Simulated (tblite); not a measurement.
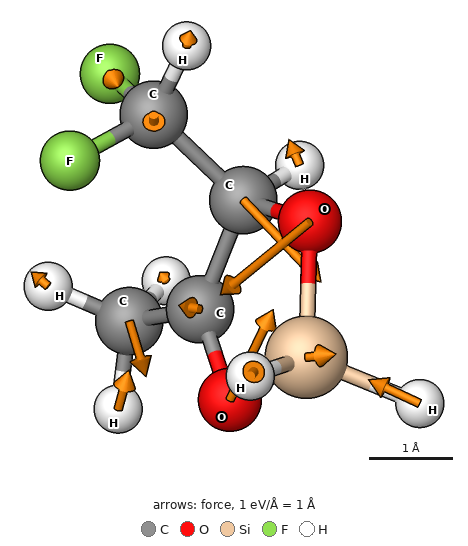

Starting geometry of C₄H₇F₂O₂Si (multiplicity 2) with the computed forces as orange arrows. The picture is a ball-and-stick view, seen from a free direction.

Computed with tblite 0.8.0, GFN2-xTB geometry optimisation, gas phase. 

**Is this structure relaxed? If not, where do the atoms go?**

It isn't relaxed: the largest force vector, on an O atom, is 1.68 eV/Å. The final displacements have little in common with the starting forces (cosine between the two patterns 0.14). The atom that moves furthest after the best rigid fit is an H atom (0.44 Å). Largest moves by element: H 0.44 Å, F 0.24 Å, C 0.22 Å, O 0.14 Å, Si 0.10 Å. Some distances before and after: C–O 1.447 → 1.395 Å, H–Si 1.490 → 1.449 Å, O–Si 1.684 → 1.651 Å, C–H 1.106 → 1.088 Å. Bond angles that change, for instance: H–Si–H 114.6° → 119.2°, O–C–C 115.9° → 111.4°, C–O–Si 108.1° → 112.0°. Among other motions, torsion angles change about C–C by about 20°. The energy falls by 19.5 kJ/mol in 108 geometry steps. Cost: 0.77 s on 1 thread of Arm Neoverse V1 (shared host).
